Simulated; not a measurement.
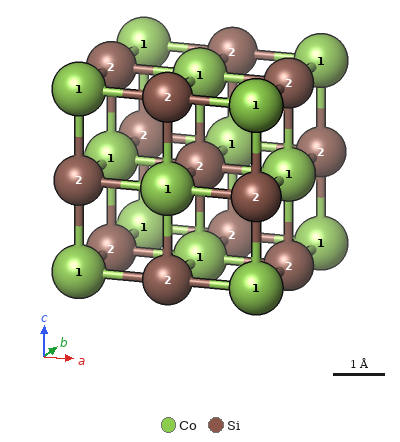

The structure (ball-and-stick view of the cell 4 times as large as that of the calculation, set on its symmetry axes, seen slightly off an axis; atoms are numbered from 1 in the order of the input). Near neighbours in the crystal (not all of them lie inside the picture): Co has 6 Si at 1.87 Å; Si has 6 Co at 1.87 Å.

Single-point calculation of CoSi

The run: single-point calculation of CoSi (Fm-3m, 2 atoms in the cell). Method and program: DFT, LDA, plane waves, PAW, Ueff = 8 eV on Co d, no spin polarisation.

Figures and captions count atoms from 1; the log counts them from 0 in places.

**Log**
```
Warning: basis.ecutwfc = 300 eV is below the records' recommended 420 eV, and the density's cutoff is lower with it unless basis.ecutrho_ratio is high enough to keep the records' density cutoff: compare with a run at a higher cutoff
Co: projections on atomic orbitals take those of the free atom [Ne] 3s2 3p6 3d7 4s2, of charge +0.00 (hamiltonian.pseudopotentials.projection_atoms); the dataset's partial waves leave at most 1.4e-6 of an orbital's norm unspanned inside its sphere
Si: projections on atomic orbitals take those of the free atom [Ne] 3s2 3p2, of charge +0.00 (hamiltonian.pseudopotentials.projection_atoms); the dataset's partial waves leave at most 6.1e-8 of an orbital's norm unspanned inside its sphere
Engine: dft, x86_64-unknown-linux-gnu
Pseudopotentials: kind: paw
Pseudopotential: Co, paw, valence charge 17, recommended cutoff 420 eV (normal), Co.paw
Pseudopotential: Si, paw, valence charge 4, recommended cutoff 420 eV (normal), Si.paw
Functional definition: SPW92
  exchange = slater_x
  correlation = pw_c
Crystal: 2 atoms, lattice volume = 13.124 Å³
Basis set: ecut = 300 eV, 169 PW (Γ)
Bands: 15, of which v1, the nominal top of the filled ones, is band 11 counted from 1 (10 counted from 0)
Symmetry: 48 space group operations
Space group: Fm-3m (ITA 225), of the structure as read, at distance tolerance 2.4e-5 Å
k-points: 104 of 2744
Non-local potential: Co, projectors of the file, l = 0: 3, l = 1: 2, l = 2: 3, l = 3: 1
Non-local potential: Si, projectors of the file, l = 0: 2, l = 1: 2, l = 2: 2
PAW form: soft (Blöchl's): semilocal exchange-correlation on the pseudo side does not see the compensation charge
PAW frozen core: Co, regenerated for the run's functional, and the local potential with it (the file was generated under x = pbe(κ = 0.804, μ = 0.2195149727645171), c = pbe(β = 0.06672455060314922))
PAW frozen core: Si, regenerated for the run's functional, and the local potential with it (the file was generated under x = pbe(κ = 0.804, μ = 0.2195149727645171), c = pbe(β = 0.06672455060314922))
PAW one-centre angular grid: Co, 590 points (default); XC on 64 Gauss nodes
PAW one-centre angular grid: Si, 110 points (default); XC on 64 Gauss nodes
Initial density: superposition of atomic densities (chi_scale 0.1, normalization cell, long waves kept (reshape's long-wave potential 0.00 eV rms))
Initial wavefunctions: pseudopotential atomic-orbital guess
Functional: x = slater, c = lda
SCF iter   1: F=—  HF=-5657.324223 eV  |F-HF|=—  |Δ(HF+E_count)|=         —  Δρ=1.98e-1  dr2=3.38e0  ethr=3.10e-3  ⟨swp⟩=5.7  Hψ=7732  notcnv=0
preconditioner: auto → none  [metal: Δε(μ)=0.023 eV  Ē_g=15.635 eV  σ=0.100 eV  W_gap=0.06  n_scr=8 (ndim 8)  ℏωp=37.0 eV  f_vac=0.000  D(μ)=0.48/eV (n_scr^D=0)  sad-step TF]
SCF iter   2: F=—  HF=-5658.444139 eV  |F-HF|=—  |Δ(HF+E_count)|=    1.12e0  Δρ=7.41e-2  dr2=6.71e-1  ethr=3.10e-3  ⟨swp⟩=2.0  Hψ=3928  notcnv=0  defer=27
SCF iter   3: F=—  HF=-5658.522443 eV  |F-HF|=—  |Δ(HF+E_count)|=   7.83e-2  Δρ=5.29e-2  dr2=2.43e-1  ethr=3.10e-3  ⟨swp⟩=2.3  Hψ=2027  notcnv=0  defer=27
SCF iter   4: F=—  HF=-5658.499674 eV  |F-HF|=—  |Δ(HF+E_count)|=   2.28e-2  Δρ=5.56e-2  dr2=2.15e-1  ethr=1.16e-3  ⟨swp⟩=3.0  Hψ=3506  notcnv=0  defer=27
SCF iter   5: F=—  HF=-5658.482267 eV  |F-HF|=—  |Δ(HF+E_count)|=   1.74e-2  Δρ=2.66e-2  dr2=4.91e-2  ethr=1.03e-3  ⟨swp⟩=2.0  Hψ=2261  notcnv=0  defer=27
SCF iter   6: F=—  HF=-5658.476715 eV  |F-HF|=—  |Δ(HF+E_count)|=   5.55e-3  Δρ=5.14e-3  dr2=1.92e-3  ethr=2.34e-4  ⟨swp⟩=2.2  Hψ=2358  notcnv=0  defer=27
SCF iter   7: F=—  HF=-5658.476571 eV  |F-HF|=—  |Δ(HF+E_count)|=   1.45e-4  Δρ=4.80e-4  dr2=1.94e-5  ethr=9.12e-6  ⟨swp⟩=2.2  Hψ=2193  notcnv=0  defer=27
SCF iter   8: F=—  HF=-5658.476560 eV  |F-HF|=—  |Δ(HF+E_count)|=   1.10e-5  Δρ=3.68e-5  dr2=1.36e-7  ethr=9.21e-8  ⟨swp⟩=2.2  Hψ=2353  notcnv=0  defer=27
SCF iter   9: F=-5658.476560 eV  HF=-5658.476560 eV  |F-HF|=1.69e-9  |Δ(HF+E_count)|=   1.42e-8  Δρ=5.93e-6  dr2=1.79e-9  ethr=4.76e-10  ⟨swp⟩=10.1  Hψ=10134  notcnv=0
SCF 1 converged in 9 iterations: F = -5658.476560 eV  dr2 = 1.79e-9
  greatest PAW one-centre occupation: 1.012 electrons in one spin orbital (limit 2), on the Co atom at site 0 (counted from 0), in its partial waves of l = 1
SCF converged after 9 iterations
Free energy (F): -5658.476560 eV
Harris-Foulkes:  -5658.476560 eV  (|F-HF|=1.69e-9)
Internal energy: -5658.461009 eV  (E = F + TS)
E sigma→0 (E₀):  -5658.468784 eV
Entropy (-TS):   -0.015551 eV (-7.776 meV/atom)
Fermi energy:    28.999975 eV
--- Per-component energies (eV) ---
  E_band       = -23.628210
  E_kinetic    = 551.501004
  E_local      = -2905.626714  (includes V_loc(G=0)·N_el)
  E_nonlocal   = 549.459431
  E_hartree    = 1330.901106
  E_xc         = -227.312832
  E_vxc        = -270.744867  (∫ρ·V_xc dr)
  E_hubbard    = 4.314711  (on-site DFT+U / exact-exchange correction)
  E_vhub       = -26.359545  (the Hubbard potential's part of the band-sum identity)
  E_paw        = -1988.333957  (= ΣΔE_a)
  E_vpaw       = -583.661739  (= ΣTr[D̂ρ^β])
  E_aug_tail   = -0.000984  (compensation charges beyond the density's cutoff)
  E_ewald      = -2973.865354
  E_core_change = 0.502581  (= ΣΔE_core)
  E_smearing   = -0.015551  (= −TS)
  E_closure    = 0.000000  (closes the sum)
  Σ components = -5658.476560   (vs F -5658.476560, Δ=0.00e0)
--- Forces (eV/Å), atoms counted from 1 ---
  atom   1  Co    -0.00000000     0.00000000    -0.00000000
  atom   2  Si     0.00000000    -0.00000000    -0.00000000
  max |Σ_I F_I| component: 1.33e-30 eV/Å
--- Stress (GPa, compression-positive) ---
      367.495449       0.000000      -0.000000
       -0.000000     367.495449       0.000000
        0.000000       0.000000     367.495449
  P = ⅓ Tr σ = 367.4954 GPa (3674.954 kbar)
--- Band table (eV; the first three rows and the last of 104) ---
  k-point 0: bands = ["-64.8776", "-28.8158", "-28.8158", "-28.8158", "10.8697", "21.1759", "21.1759", "21.1759", "22.5299", "22.5299", "37.8564", "37.8564", "37.8564", "41.1985", "43.9375"]
  k-point 1: bands = ["-64.8708", "-28.8264", "-28.8178", "-28.8178", "11.0466", "21.0718", "21.2570", "21.2570", "22.5015", "22.5015", "37.2437", "37.9775", "37.9775", "40.8486", "43.9423"]
  k-point 2: bands = ["-64.8615", "-28.8658", "-28.8232", "-28.8232", "11.5634", "20.7255", "21.4316", "21.4316", "22.4917", "22.4917", "35.6564", "38.2701", "38.2701", "40.4146", "43.8755"]
  k-point 103: bands = ["-64.8307", "-29.0062", "-28.9734", "-28.9267", "17.8149", "18.8292", "19.3206", "22.0656", "25.0827", "27.1733", "28.1519", "28.3192", "31.2685", "41.9722", "44.2378"]
Occupation matrices written to [file]
```

**File rho_z.tsv**
```
# z_ang	rho[e/angstrom^3]
# format = dft-planar-average/11
# lattice	0.000000000	1.872167714	1.872167714
# lattice	1.872167714	0.000000000	1.872167714
# lattice	1.872167714	1.872167714	0.000000000
# sites	2
# site	27	0.000000000	0.000000000	0.000000000
# site	14	1.872167714	1.872167714	1.872167714
0.000000	4.064115e0
0.176510	3.499095e0
0.353019	2.358730e0
0.529529	1.441563e0
0.706039	9.294038e-1
0.882548	6.767926e-1
1.059058	5.553600e-1
1.235568	5.079670e-1
1.412077	5.079670e-1
1.588587	5.553600e-1
1.765097	6.767926e-1
1.941606	9.294038e-1
2.118116	1.441563e0
2.294626	2.358730e0
2.471135	3.499095e0
```

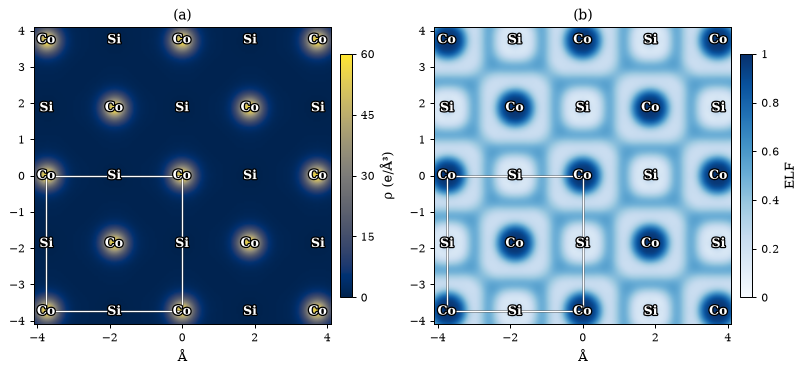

(a) valence charge density (pseudo); (b) ELF on the (001) plane of the conventional cell. Co–Si (1.87 Å): ρ at the midpoint is about 0.96 e/Å³; the ELF is about 0.35 at the midpoint. Away from the nuclei the density in this plane falls to 0.53 e/Å³ at its lowest. The strong features right at Co lie inside the PAW spheres (semicore, d or f shells) and say nothing about bonding. The fields are those of the smooth PAW valence density.

This output came from the following input.

**Input**
```yaml
crystal:
  lattice:
    - [0.0, 1.8721677143, 1.8721677143]
    - [1.8721677143, 0.0, 1.8721677143]
    - [1.8721677143, 1.8721677143, 0.0]
  atoms:
    - { symbol: Co, position: [0.0, 0.0, 0.0] }
    - { symbol: Si, position: [0.5, 0.5, 0.5] }
kpoints:
  mp_grid: { grid: [14, 14, 14] }
scf:
  occupations: { method: fermi_dirac, width: 0.1 }
hamiltonian:
  xc: lda
  pseudopotentials: { kind: paw }
  hubbard: { sites: [{ species: Co, l: d, u_eff: 8.0 }], double_counting: fll }
output:
  forces: true
  stress: true
  eigenvalues: true
  write_density: true
  write_potential: true
  elf: true
  volumetric_format: npy
basis:
  ecutwfc: 300
```

Launched with:
```bash
dft run input.yaml --threads 1 --pin off --max-ram 2048MiB --backend cpu --events-out ev --progress --plain --runs-dir out
```

**Results in brief**

- outcome: converged
- space group (tolerance 0.01 Å): Fm-3m (225)
- electrons treated: 21
- free energy: −5658.4766 eV
- Fermi energy: 29.000 eV
- pressure: 367.50 GPa
- largest force (length of the vector): under 0.001 eV/Å
- hardware: 1 thread of Intel Xeon (Sapphire Rapids), 64 GiB of memory available, shared host
- wall time: 3.3 s
- peak memory: 0.33 GiB

**Notes**

Settings chosen away from the usual ones: hamiltonian.hubbard = {"sites": [{"species": "Co", "l": "d", "u_eff": 8.0}], "double_counting": "fll"}. Warnings of the run: the cutoff is below the recommended one. The run has no spin polarisation, so a magnetic state may lie lower.
